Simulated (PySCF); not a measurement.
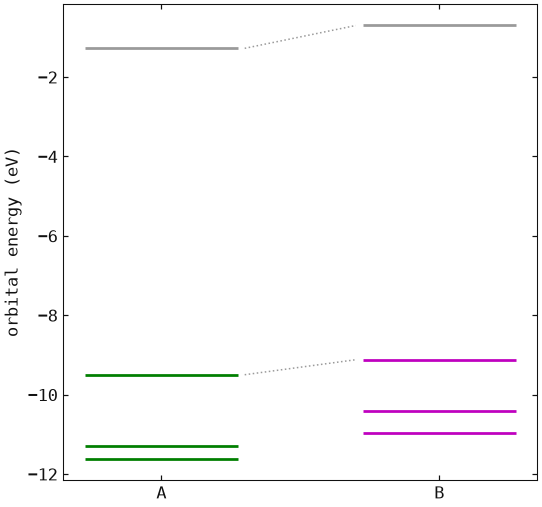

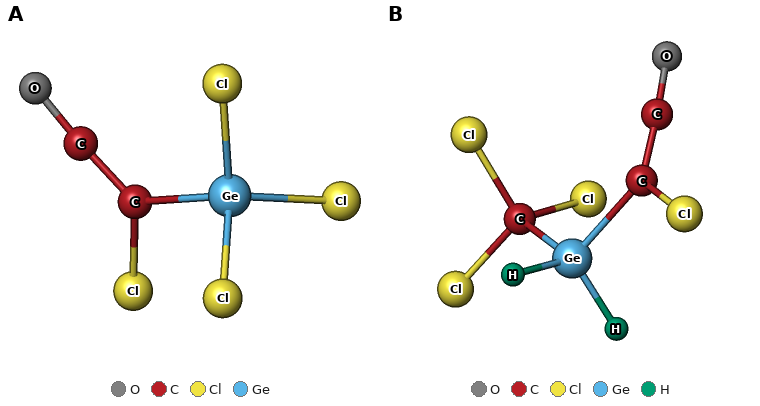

Related molecules: A is C₂Cl₄GeO, SMILES O=C=[C](Cl)[Ge]([Cl])([Cl])[Cl], singlet; B is C₃H₂Cl₄GeO, SMILES O=C=[C](Cl)[GeH2][C](Cl)(Cl)Cl, singlet. Frontier orbital energies, ωB97X-D/def2-SVPD in PySCF 2.14.0, at a GFN2-xTB geometry (no frequency check); drawn are at most three filled levels and, in grey, the LUMO with any level within 0.03 eV of it; dotted lines join the HOMOs and the LUMOs.

What does the change do to the frontier levels?

Answer. From A to B the HOMO rises by 0.38 eV and the LUMO rises by 0.58 eV, so the separation goes from 8.22 to 8.42 eV.

Limits of at least one run: one conformer of a flexible molecule; the tight-binding geometry is rougher than a DFT one and adds to the error.

Run times: of two timed runs behind this (TDDFT wB97X-D/def2-SVPD; inputs of 8 to 11 atoms), the shorter took 54 s of wall time and the longer 92 s, on one thread of Arm Neoverse V2. The hosts were shared with other jobs, which can slow a run.
